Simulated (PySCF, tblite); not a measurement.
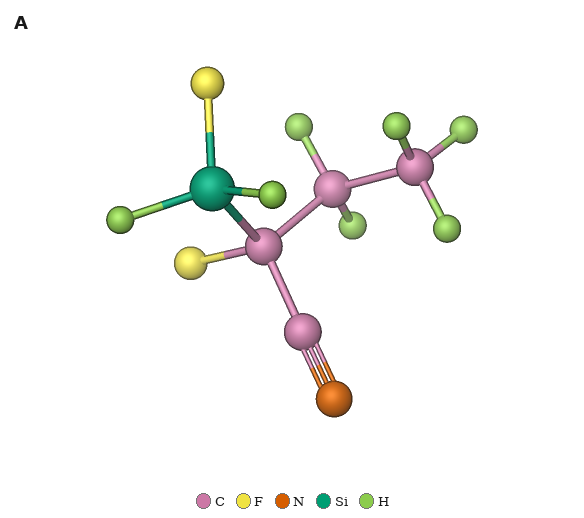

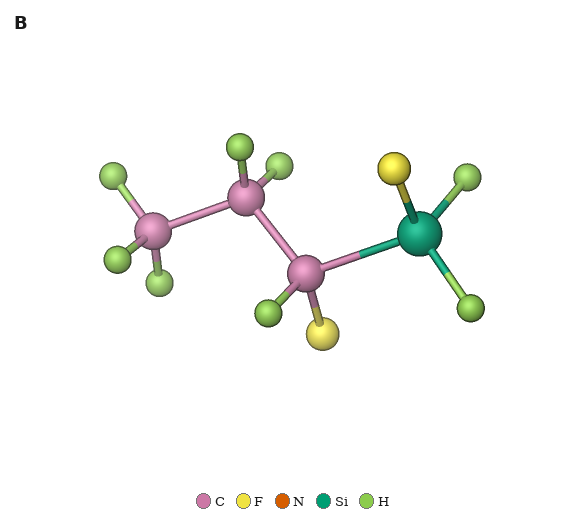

Two related species, optimised with GFN2-xTB; properties computed with PySCF 2.14.0. Both: charge 0, singlet.

### What are A and B?

A is C4H7F2NSi (CC[C@@](F)(C#N)[SiH2]F), B is C3H8F2Si (CC[C@@H](F)[SiH2]F).

Compare them. With PBE0/def2-SVPD: dipole moment (D), HOMO–LUMO gap (eV), HOMO energy (Kohn–Sham orbital) (eV), lowest vertical singlet excitation (eV), mean static polarisability (bohr³). With PBE0/pcSseg-1: shielding of Si (ppm), Hirshfeld charge of Si (e), IAO charge of Si (e). With GFN2-xTB: mean Si–C length (Å), mean Si–F length (Å), mean Si–H length (Å).

| quantity | A | B |
| --- | --- | --- |
| dipole moment (D) | 2.43 | 0.52 |
| HOMO–LUMO gap (eV) | 8.30 | 8.24 |
| HOMO energy (Kohn–Sham orbital) (eV) | −9.02 | −8.45 |
| lowest vertical singlet excitation (eV) | 6.58 | 6.80 |
| mean static polarisability (bohr³) | 75.4 | 63.5 |
| shielding of Si (ppm) | 345.9 | 352.8 |
| Hirshfeld charge of Si (e) | 0.44 | 0.43 |
| IAO charge of Si (e) | 1.10 | 1.09 |
| mean Si–C length (Å) | 1.941 | 1.918 |
| mean Si–F length (Å) | 1.608 | 1.613 |
| mean Si–H length (Å) | 1.449 | 1.452 |

Each is one conformer, and GFN2-xTB frequency runs at these geometries show minima.

The geometry is semi-empirical. Around Si such bond lengths and angles can be off by a tenth of an ångström or more and by several degrees, and values that hang on the shape move with them.

Wall times with 14 to 15 atoms in the input: PBE0/pcSseg-1 NMR shielding in PySCF (2 runs), 20 to 26 s each; TDDFT PBE0/def2-SVPD in PySCF (2 runs), 28 to 57 s each. They ran on one thread of Arm Neoverse V1. The hosts were shared, so the times are rough.
